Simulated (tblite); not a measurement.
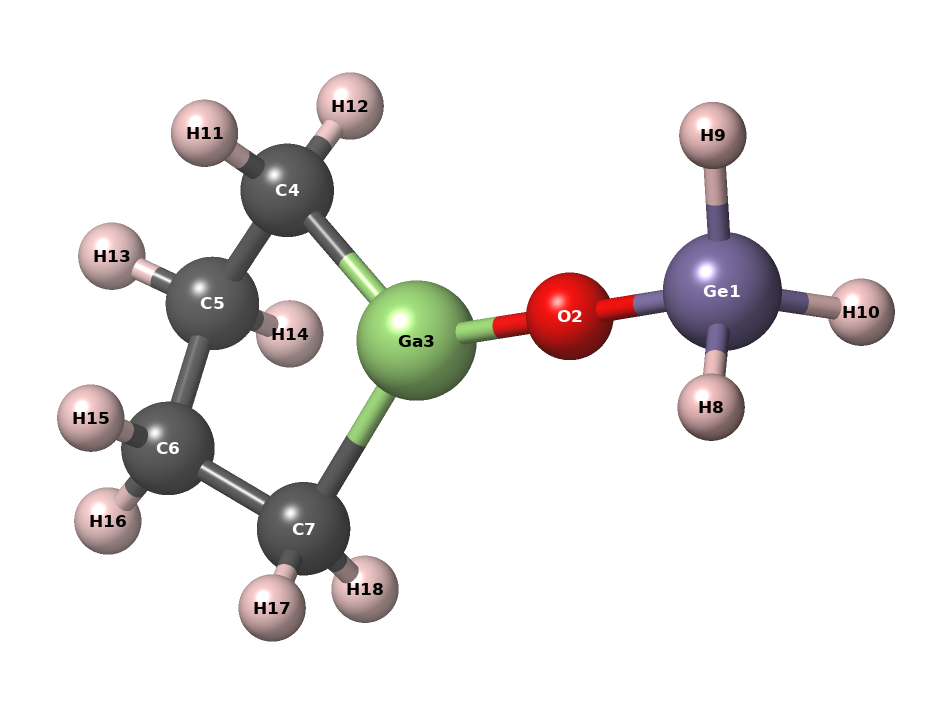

The atoms are numbered. Computed geometry: GFN2-xTB optimisation. A GFN2-xTB frequency run at this geometry shows a minimum.

List the bonds and their lengths. Leave out bonds to hydrogen.

```csv
bond,length (Å)
Ge1–O2,1.739
O2–Ga3,1.757
Ga3–C4,2.070
Ga3–C7,2.070
C4–C5,1.525
C5–C6,1.546
C6–C7,1.525
```

The GFN2-xTB harmonic vibrations run behind this (18 atoms in its input) took 0.74 s of wall time on one thread of Arm Neoverse V1, with a peak memory of 0.18 GiB. The host was shared, so the time is rough.
